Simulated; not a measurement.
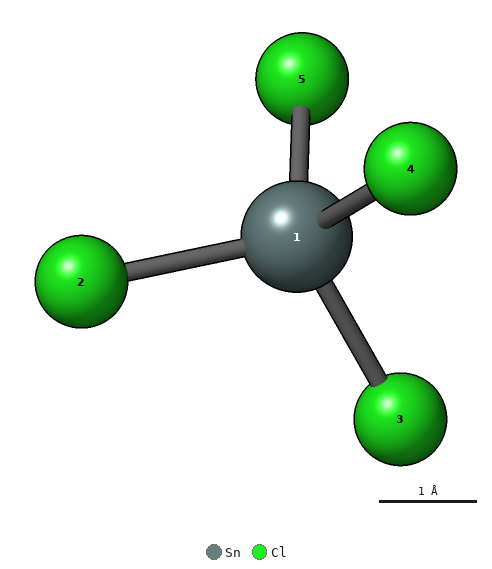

Figure 1. The structure as given in the input (ball-and-stick view, seen at a tilt; atoms are numbered from 1 in the order of the input). Sticks mark near contacts.

Molecular dynamics of SnCl4 (part 1 of 4)

System: SnCl4.
Method: RHF/def2-SVP.

It belongs to a series of runs on one base structure; here: dynamics from the last frame of an earlier run. Figures and captions count atoms from 1; the log counts them from 0 in places.

What the program printed:
```
Engine: dft, x86_64-unknown-linux-gnu
Functional definition: HF
  exchange = exact_x
  correlation = 0
1041 factors; integrals over basis functions are off by at most 2.8e-4 eV
mean field evaluation 1: about -55807.2037 eV, gradient 2.5e1 eV
mean field evaluation 2: about -55807.2117 eV, gradient 2.5e1 eV
mean field evaluation 4: about -55809.1131 eV, gradient 1.3e0 eV
mean field evaluation 8: about -55809.1243 eV, gradient 8.5e-4 eV
mean field -55809.12427809 eV, -2050.9474884368 hartree, gradient 2.4e-5 eV, S^2 0.000000; 0 other end points of the search recorded, 0 dependent functions left out
the calculation of the forces begins
reference -55809.12427809 eV, -2050.9474884368 hartree; 45, 45 occupied and 53, 53 virtual orbitals, 1041 factors
md step     0: t =     0.00 fs  T =  1000.0 K  F+E_penalty+E_count = -55809.12427809 eV  E_kin = 0.387780 eV  conserved = -55808.73649809 eV  (26 SCF iters)
these checks for a lower state are left out or cut short: starts, cluster_reference, orbital_swaps, neighbouring_geometries, increment
1041 factors; integrals over basis functions are off by at most 2.8e-4 eV
mean field evaluation 16: about -55809.1077 eV, gradient 2.3e-5 eV
mean field -55809.10771924 eV, -2050.9468799103 hartree, gradient 2.4e-5 eV, S^2 0.000000; 0 other end points of the search recorded, 0 dependent functions left out
the calculation of the forces begins
reference -55809.10771924 eV, -2050.9468799103 hartree; 45, 45 occupied and 53, 53 virtual orbitals, 1041 factors
md step     1: t =     2.00 fs  T =   957.7 K  F+E_penalty+E_count = -55809.10771924 eV  E_kin = 0.371384 eV  conserved = -55808.73633493 eV  (28 SCF iters)
[... from here on the SCF iterations and repeated set-up lines of each step are left out, up to the last step ...]
md step     2: t =     4.00 fs  T =   896.8 K  F+E_penalty+E_count = -55809.08420597 eV  E_kin = 0.347760 eV  conserved = -55808.73644620 eV  (28 SCF iters)
md step     3: t =     6.00 fs  T =   826.4 K  F+E_penalty+E_count = -55809.05693526 eV  E_kin = 0.320470 eV  conserved = -55808.73646500 eV  (28 SCF iters)
md step     4: t =     8.00 fs  T =   755.4 K  F+E_penalty+E_count = -55809.02939137 eV  E_kin = 0.292940 eV  conserved = -55808.73645158 eV  (27 SCF iters)
md step     5: t =    10.00 fs  T =   691.8 K  F+E_penalty+E_count = -55809.00471733 eV  E_kin = 0.268267 eV  conserved = -55808.73645063 eV  (28 SCF iters)
md step     6: t =    12.00 fs  T =   641.5 K  F+E_penalty+E_count = -55808.98523556 eV  E_kin = 0.248778 eV  conserved = -55808.73645772 eV  (27 SCF iters)
md step     7: t =    14.00 fs  T =   607.8 K  F+E_penalty+E_count = -55808.97215521 eV  E_kin = 0.235700 eV  conserved = -55808.73645559 eV  (28 SCF iters)
md step     8: t =    16.00 fs  T =   590.8 K  F+E_penalty+E_count = -55808.96556664 eV  E_kin = 0.229112 eV  conserved = -55808.73645497 eV  (27 SCF iters)
md step     9: t =    18.00 fs  T =   588.4 K  F+E_penalty+E_count = -55808.96461776 eV  E_kin = 0.228171 eV  conserved = -55808.73644698 eV  (28 SCF iters)
md step    10: t =    20.00 fs  T =   596.7 K  F+E_penalty+E_count = -55808.96783739 eV  E_kin = 0.231381 eV  conserved = -55808.73645678 eV  (28 SCF iters)
md step    11: t =    22.00 fs  T =   611.4 K  F+E_penalty+E_count = -55808.97353838 eV  E_kin = 0.237081 eV  conserved = -55808.73645701 eV  (28 SCF iters)
md step    12: t =    24.00 fs  T =   628.4 K  F+E_penalty+E_count = -55808.98013317 eV  E_kin = 0.243695 eV  conserved = -55808.73643821 eV  (28 SCF iters)
md step    13: t =    26.00 fs  T =   644.4 K  F+E_penalty+E_count = -55808.98634446 eV  E_kin = 0.249887 eV  conserved = -55808.73645729 eV  (28 SCF iters)
md step    14: t =    28.00 fs  T =   657.2 K  F+E_penalty+E_count = -55808.99130799 eV  E_kin = 0.254850 eV  conserved = -55808.73645842 eV  (28 SCF iters)
md step    15: t =    30.00 fs  T =   665.6 K  F+E_penalty+E_count = -55808.99454029 eV  E_kin = 0.258106 eV  conserved = -55808.73643445 eV  (28 SCF iters)
md step    16: t =    32.00 fs  T =   668.9 K  F+E_penalty+E_count = -55808.99584222 eV  E_kin = 0.259384 eV  conserved = -55808.73645784 eV  (28 SCF iters)
md step    17: t =    34.00 fs  T =   667.2 K  F+E_penalty+E_count = -55808.99517653 eV  E_kin = 0.258717 eV  conserved = -55808.73645931 eV  (27 SCF iters)
md step    18: t =    36.00 fs  T =   660.4 K  F+E_penalty+E_count = -55808.99254179 eV  E_kin = 0.256107 eV  conserved = -55808.73643496 eV  (29 SCF iters)
md step    19: t =    38.00 fs  T =   648.4 K  F+E_penalty+E_count = -55808.98788782 eV  E_kin = 0.251430 eV  conserved = -55808.73645736 eV  (27 SCF iters)
md step    20: t =    40.00 fs  T =   630.8 K  F+E_penalty+E_count = -55808.98106957 eV  E_kin = 0.244611 eV  conserved = -55808.73645861 eV  (26 SCF iters)
md step    21: t =    42.00 fs  T =   607.1 K  F+E_penalty+E_count = -55808.97186115 eV  E_kin = 0.235423 eV  conserved = -55808.73643805 eV  (27 SCF iters)
md step    22: t =    44.00 fs  T =   576.6 K  F+E_penalty+E_count = -55808.96003027 eV  E_kin = 0.223575 eV  conserved = -55808.73645564 eV  (27 SCF iters)
md step    23: t =    46.00 fs  T =   538.9 K  F+E_penalty+E_count = -55808.94543594 eV  E_kin = 0.208979 eV  conserved = -55808.73645667 eV  (27 SCF iters)
md step    24: t =    48.00 fs  T =   494.4 K  F+E_penalty+E_count = -55808.92817144 eV  E_kin = 0.191728 eV  conserved = -55808.73644338 eV  (27 SCF iters)
md step    25: t =    50.00 fs  T =   444.2 K  F+E_penalty+E_count = -55808.90871251 eV  E_kin = 0.172259 eV  conserved = -55808.73645331 eV  (27 SCF iters)
md step    26: t =    52.00 fs  T =   390.8 K  F+E_penalty+E_count = -55808.88800534 eV  E_kin = 0.151551 eV  conserved = -55808.73645436 eV  (27 SCF iters)
md step    27: t =    54.00 fs  T =   338.0 K  F+E_penalty+E_count = -55808.86750641 eV  E_kin = 0.131056 eV  conserved = -55808.73645068 eV  (28 SCF iters)
md step    28: t =    56.00 fs  T =   290.5 K  F+E_penalty+E_count = -55808.84911817 eV  E_kin = 0.112667 eV  conserved = -55808.73645132 eV  (28 SCF iters)
md step    29: t =    58.00 fs  T =   254.0 K  F+E_penalty+E_count = -55808.83496282 eV  E_kin = 0.098510 eV  conserved = -55808.73645248 eV  (28 SCF iters)
md step    30: t =    60.00 fs  T =   233.7 K  F+E_penalty+E_count = -55808.82706774 eV  E_kin = 0.090608 eV  conserved = -55808.73645968 eV  (28 SCF iters)
md step    31: t =    62.00 fs  T =   233.5 K  F+E_penalty+E_count = -55808.82698482 eV  E_kin = 0.090535 eV  conserved = -55808.73645012 eV  (29 SCF iters)
md step    32: t =    64.00 fs  T =   255.1 K  F+E_penalty+E_count = -55808.83539218 eV  E_kin = 0.098942 eV  conserved = -55808.73645048 eV  (29 SCF iters)
md step    33: t =    66.00 fs  T =   297.5 K  F+E_penalty+E_count = -55808.85184437 eV  E_kin = 0.115377 eV  conserved = -55808.73646694 eV  (29 SCF iters)
md step    34: t =    68.00 fs  T =   356.6 K  F+E_penalty+E_count = -55808.87471707 eV  E_kin = 0.138270 eV  conserved = -55808.73644725 eV  (28 SCF iters)
md step    35: t =    70.00 fs  T =   425.3 K  F+E_penalty+E_count = -55808.90136190 eV  E_kin = 0.164915 eV  conserved = -55808.73644663 eV  (28 SCF iters)
md step    36: t =    72.00 fs  T =   495.2 K  F+E_penalty+E_count = -55808.92849695 eV  E_kin = 0.192027 eV  conserved = -55808.73646948 eV  (28 SCF iters)
md step    37: t =    74.00 fs  T =   557.7 K  F+E_penalty+E_count = -55808.95271895 eV  E_kin = 0.216275 eV  conserved = -55808.73644353 eV  (27 SCF iters)
md step    38: t =    76.00 fs  T =   605.0 K  F+E_penalty+E_count = -55808.97103084 eV  E_kin = 0.234588 eV  conserved = -55808.73644325 eV  (26 SCF iters)
md step    39: t =    78.00 fs  T =   631.4 K  F+E_penalty+E_count = -55808.98130567 eV  E_kin = 0.244837 eV  conserved = -55808.73646866 eV  (27 SCF iters)
md step    40: t =    80.00 fs  T =   634.8 K  F+E_penalty+E_count = -55808.98258680 eV  E_kin = 0.246144 eV  conserved = -55808.73644302 eV  (28 SCF iters)
md step    41: t =    82.00 fs  T =   615.7 K  F+E_penalty+E_count = -55808.97519836 eV  E_kin = 0.238755 eV  conserved = -55808.73644350 eV  (28 SCF iters)
md step    42: t =    84.00 fs  T =   578.1 K  F+E_penalty+E_count = -55808.96065110 eV  E_kin = 0.224185 eV  conserved = -55808.73646576 eV  (28 SCF iters)
md step    43: t =    86.00 fs  T =   528.4 K  F+E_penalty+E_count = -55808.94135393 eV  E_kin = 0.204907 eV  conserved = -55808.73644659 eV  (28 SCF iters)
md step    44: t =    88.00 fs  T =   473.9 K  F+E_penalty+E_count = -55808.92022527 eV  E_kin = 0.183778 eV  conserved = -55808.73644764 eV  (28 SCF iters)
md step    45: t =    90.00 fs  T =   422.3 K  F+E_penalty+E_count = -55808.90022328 eV  E_kin = 0.163763 eV  conserved = -55808.73646045 eV  (27 SCF iters)
md step    46: t =    92.00 fs  T =   380.2 K  F+E_penalty+E_count = -55808.88390052 eV  E_kin = 0.147448 eV  conserved = -55808.73645227 eV  (28 SCF iters)
md step    47: t =    94.00 fs  T =   352.4 K  F+E_penalty+E_count = -55808.87310532 eV  E_kin = 0.136653 eV  conserved = -55808.73645217 eV  (29 SCF iters)
md step    48: t =    96.00 fs  T =   341.3 K  F+E_penalty+E_count = -55808.86880882 eV  E_kin = 0.132357 eV  conserved = -55808.73645194 eV  (29 SCF iters)
md step    49: t =    98.00 fs  T =   347.2 K  F+E_penalty+E_count = -55808.87110677 eV  E_kin = 0.134651 eV  conserved = -55808.73645614 eV  (29 SCF iters)
md step    50: t =   100.00 fs  T =   368.6 K  F+E_penalty+E_count = -55808.87940071 eV  E_kin = 0.142946 eV  conserved = -55808.73645462 eV  (29 SCF iters)
md step    51: t =   102.00 fs  T =   402.7 K  F+E_penalty+E_count = -55808.89261482 eV  E_kin = 0.156172 eV  conserved = -55808.73644260 eV  (29 SCF iters)
md step    52: t =   104.00 fs  T =   446.1 K  F+E_penalty+E_count = -55808.90943133 eV  E_kin = 0.172973 eV  conserved = -55808.73645837 eV  (29 SCF iters)
md step    53: t =   106.00 fs  T =   495.3 K  F+E_penalty+E_count = -55808.92850417 eV  E_kin = 0.192048 eV  conserved = -55808.73645606 eV  (29 SCF iters)
md step    54: t =   108.00 fs  T =   547.0 K  F+E_penalty+E_count = -55808.94856864 eV  E_kin = 0.212132 eV  conserved = -55808.73643650 eV  (28 SCF iters)
md step    55: t =   110.00 fs  T =   598.3 K  F+E_penalty+E_count = -55808.96848730 eV  E_kin = 0.232028 eV  conserved = -55808.73645958 eV  (28 SCF iters)
md step    56: t =   112.00 fs  T =   646.8 K  F+E_penalty+E_count = -55808.98725546 eV  E_kin = 0.250798 eV  conserved = -55808.73645702 eV  (28 SCF iters)
md step    57: t =   114.00 fs  T =   689.9 K  F+E_penalty+E_count = -55809.00396393 eV  E_kin = 0.267529 eV  conserved = -55808.73643458 eV  (28 SCF iters)
md step    58: t =   116.00 fs  T =   725.4 K  F+E_penalty+E_count = -55809.01777127 eV  E_kin = 0.281312 eV  conserved = -55808.73645967 eV  (28 SCF iters)
md step    59: t =   118.00 fs  T =   751.6 K  F+E_penalty+E_count = -55809.02789473 eV  E_kin = 0.291438 eV  conserved = -55808.73645713 eV  (28 SCF iters)
md step    60: t =   120.00 fs  T =   766.4 K  F+E_penalty+E_count = -55809.03362964 eV  E_kin = 0.297194 eV  conserved = -55808.73643584 eV  (29 SCF iters)
md step    61: t =   122.00 fs  T =   768.4 K  F+E_penalty+E_count = -55809.03440937 eV  E_kin = 0.297951 eV  conserved = -55808.73645832 eV  (28 SCF iters)
md step    62: t =   124.00 fs  T =   756.7 K  F+E_penalty+E_count = -55809.02988315 eV  E_kin = 0.293427 eV  conserved = -55808.73645632 eV  (28 SCF iters)
md step    63: t =   126.00 fs  T =   731.3 K  F+E_penalty+E_count = -55809.02002726 eV  E_kin = 0.283588 eV  conserved = -55808.73643972 eV  (28 SCF iters)
md step    64: t =   128.00 fs  T =   693.2 K  F+E_penalty+E_count = -55809.00526414 eV  E_kin = 0.268808 eV  conserved = -55808.73645598 eV  (27 SCF iters)
md step    65: t =   130.00 fs  T =   644.9 K  F+E_penalty+E_count = -55808.98653982 eV  E_kin = 0.250085 eV  conserved = -55808.73645509 eV  (28 SCF iters)
md step    66: t =   132.00 fs  T =   590.4 K  F+E_penalty+E_count = -55808.96537335 eV  E_kin = 0.228927 eV  conserved = -55808.73644628 eV  (28 SCF iters)
md step    67: t =   134.00 fs  T =   534.8 K  F+E_penalty+E_count = -55808.94382047 eV  E_kin = 0.207367 eV  conserved = -55808.73645343 eV  (28 SCF iters)
md step    68: t =   136.00 fs  T =   484.4 K  F+E_penalty+E_count = -55808.92429871 eV  E_kin = 0.187845 eV  conserved = -55808.73645400 eV  (28 SCF iters)
md step    69: t =   138.00 fs  T =   445.8 K  F+E_penalty+E_count = -55808.90932141 eV  E_kin = 0.172867 eV  conserved = -55808.73645456 eV  (28 SCF iters)
md step    70: t =   140.00 fs  T =   424.7 K  F+E_penalty+E_count = -55808.90113772 eV  E_kin = 0.164687 eV  conserved = -55808.73645105 eV  (28 SCF iters)
md step    71: t =   142.00 fs  T =   425.1 K  F+E_penalty+E_count = -55808.90130970 eV  E_kin = 0.164857 eV  conserved = -55808.73645289 eV  (28 SCF iters)
md step    72: t =   144.00 fs  T =   448.5 K  F+E_penalty+E_count = -55808.91038005 eV  E_kin = 0.173917 eV  conserved = -55808.73646268 eV  (28 SCF iters)
md step    73: t =   146.00 fs  T =   493.2 K  F+E_penalty+E_count = -55808.92768160 eV  E_kin = 0.191234 eV  conserved = -55808.73644766 eV  (28 SCF iters)
md step    74: t =   148.00 fs  T =   554.1 K  F+E_penalty+E_count = -55808.95132799 eV  E_kin = 0.214878 eV  conserved = -55808.73644998 eV  (28 SCF iters)
md step    75: t =   150.00 fs  T =   624.0 K  F+E_penalty+E_count = -55808.97845680 eV  E_kin = 0.241990 eV  conserved = -55808.73646709 eV  (28 SCF iters)
md step    76: t =   152.00 fs  T =   694.2 K  F+E_penalty+E_count = -55809.00563766 eV  E_kin = 0.269195 eV  conserved = -55808.73644306 eV  (27 SCF iters)
md step    77: t =   154.00 fs  T =   755.3 K  F+E_penalty+E_count = -55809.02935500 eV  E_kin = 0.292909 eV  conserved = -55808.73644628 eV  (28 SCF iters)
md step    78: t =   156.00 fs  T =   799.5 K  F+E_penalty+E_count = -55809.04651351 eV  E_kin = 0.310045 eV  conserved = -55808.73646813 eV  (28 SCF iters)
md step    79: t =   158.00 fs  T =   821.1 K  F+E_penalty+E_count = -55809.05484789 eV  E_kin = 0.318407 eV  conserved = -55808.73644064 eV  (28 SCF iters)
md step    80: t =   160.00 fs  T =   816.8 K  F+E_penalty+E_count = -55809.05319862 eV  E_kin = 0.316754 eV  conserved = -55808.73644502 eV  (28 SCF iters)
md step    81: t =   162.00 fs  T =   787.0 K  F+E_penalty+E_count = -55809.04163578 eV  E_kin = 0.305169 eV  conserved = -55808.73646716 eV  (29 SCF iters)
md step    82: t =   164.00 fs  T =   734.9 K  F+E_penalty+E_count = -55809.02140915 eV  E_kin = 0.284966 eV  conserved = -55808.73644284 eV  (28 SCF iters)
md step    83: t =   166.00 fs  T =   666.2 K  F+E_penalty+E_count = -55808.99476796 eV  E_kin = 0.258321 eV  conserved = -55808.73644706 eV  (28 SCF iters)
md step    84: t =   168.00 fs  T =   588.4 K  F+E_penalty+E_count = -55808.96464166 eV  E_kin = 0.228178 eV  conserved = -55808.73646359 eV  (26 SCF iters)
md step    85: t =   170.00 fs  T =   510.1 K  F+E_penalty+E_count = -55808.93423595 eV  E_kin = 0.197787 eV  conserved = -55808.73644871 eV  (26 SCF iters)
md step    86: t =   172.00 fs  T =   438.9 K  F+E_penalty+E_count = -55808.90664005 eV  E_kin = 0.170189 eV  conserved = -55808.73645109 eV  (27 SCF iters)
md step    87: t =   174.00 fs  T =   381.6 K  F+E_penalty+E_count = -55808.88444631 eV  E_kin = 0.147989 eV  conserved = -55808.73645723 eV  (28 SCF iters)
md step    88: t =   176.00 fs  T =   343.0 K  F+E_penalty+E_count = -55808.86947933 eV  E_kin = 0.133024 eV  conserved = -55808.73645496 eV  (28 SCF iters)
md step    89: t =   178.00 fs  T =   325.6 K  F+E_penalty+E_count = -55808.86270136 eV  E_kin = 0.126247 eV  conserved = -55808.73645389 eV  (28 SCF iters)
md step    90: t =   180.00 fs  T =   329.5 K  F+E_penalty+E_count = -55808.86421408 eV  E_kin = 0.127766 eV  conserved = -55808.73644830 eV  (28 SCF iters)
md step    91: t =   182.00 fs  T =   353.1 K  F+E_penalty+E_count = -55808.87337674 eV  E_kin = 0.136918 eV  conserved = -55808.73645913 eV  (28 SCF iters)
md step    92: t =   184.00 fs  T =   393.4 K  F+E_penalty+E_count = -55808.88900532 eV  E_kin = 0.152550 eV  conserved = -55808.73645515 eV  (28 SCF iters)
md step    93: t =   186.00 fs  T =   446.4 K  F+E_penalty+E_count = -55808.90953346 eV  E_kin = 0.173093 eV  conserved = -55808.73644036 eV  (28 SCF iters)
md step    94: t =   188.00 fs  T =   507.2 K  F+E_penalty+E_count = -55808.93316289 eV  E_kin = 0.196701 eV  conserved = -55808.73646167 eV  (27 SCF iters)
md step    95: t =   190.00 fs  T =   571.3 K  F+E_penalty+E_count = -55808.95799141 eV  E_kin = 0.221536 eV  conserved = -55808.73645569 eV  (27 SCF iters)
md step    96: t =   192.00 fs  T =   633.5 K  F+E_penalty+E_count = -55808.98209381 eV  E_kin = 0.245658 eV  conserved = -55808.73643616 eV  (27 SCF iters)
md step    97: t =   194.00 fs  T =   688.9 K  F+E_penalty+E_count = -55809.00360757 eV  E_kin = 0.267145 eV  conserved = -55808.73646269 eV  (27 SCF iters)
md step    98: t =   196.00 fs  T =   733.3 K  F+E_penalty+E_count = -55809.02083059 eV  E_kin = 0.284375 eV  conserved = -55808.73645607 eV  (27 SCF iters)
md step    99: t =   198.00 fs  T =   763.0 K  F+E_penalty+E_count = -55809.03232317 eV  E_kin = 0.295888 eV  conserved = -55808.73643548 eV  (27 SCF iters)
these checks for a lower state are left out or cut short: starts, cluster_reference, orbital_swaps, neighbouring_geometries, increment
1041 factors; integrals over basis functions are off by at most 2.8e-4 eV
mean field -55809.03702866 eV, -2050.9442820794 hartree, gradient 2.3e-5 eV, S^2 0.000000; 0 other end points of the search recorded, 0 dependent functions left out
the calculation of the forces begins
reference -55809.03702866 eV, -2050.9442820794 hartree; 45, 45 occupied and 53, 53 virtual orbitals, 1041 factors
1041 factors; integrals over basis functions are off by at most 2.8e-4 eV
mean field evaluation 768: about -55809.0364 eV, gradient 3.1e-1 eV
mean field -55809.03702866 eV, -2050.9442820794 hartree, gradient 2.3e-5 eV, S^2 0.000000; 1 other end points of the search recorded, 0 dependent functions left out
the calculation of the forces begins
reference -55809.03702866 eV, -2050.9442820794 hartree; 45, 45 occupied and 53, 53 virtual orbitals, 1041 factors
md step   100: t =   200.00 fs  T =   775.1 K  F+E_penalty+E_count = -55809.03702866 eV  E_kin = 0.300567 eV  conserved = -55808.73646136 eV  (28 SCF iters)
```

Cost: the run behind this (5 atoms in its input) took 2.2 min of wall time on one thread of AMD EPYC 9R45 (Zen 5), with a peak memory of 0.25 GiB. Command: `dft run input.yaml --threads 1 --pin off --max-ram 2048MiB --backend cpu --events-out ev --progress --plain --runs-dir out`. The host was shared, and the program was a development build.
